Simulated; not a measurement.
# 1T-BiSBr monolayer from above and from the side

1T-BiSBr monolayer; a = 3.989 Å in the plane. This is the relaxed structure, by LDA.

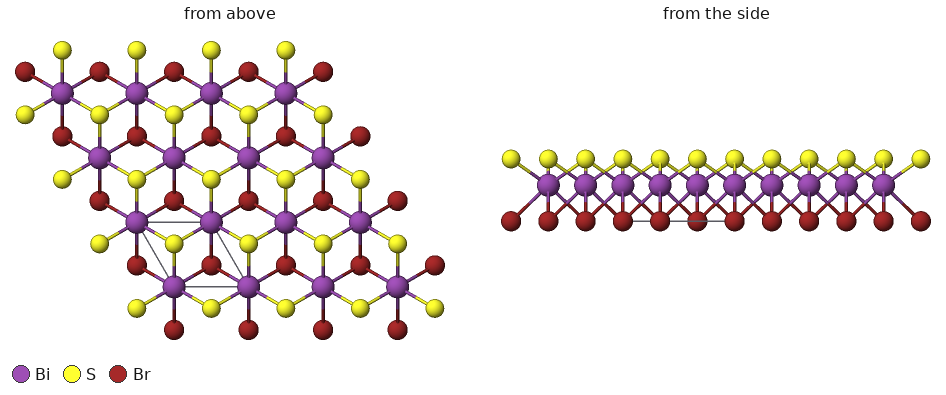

From bottom to top the planes hold Br, Bi, S, and the layer measures 3.33 Å from the lowest to the highest nuclei. Around each Bi lie three S and three Br, at the corners of a distorted octahedron, three at 2.70 Å and three at 3.00 Å. Seen from above, the upper and lower neighbours of Bi show at different places, turned by about 60°, which tells the octahedron from a prism.

The run (cell relaxation, LDA, BiSBr, 3 atoms, k-mesh 12×12×1, cutoff 420 eV) took 36 s on 4 threads of Arm Neoverse V2, shared host.
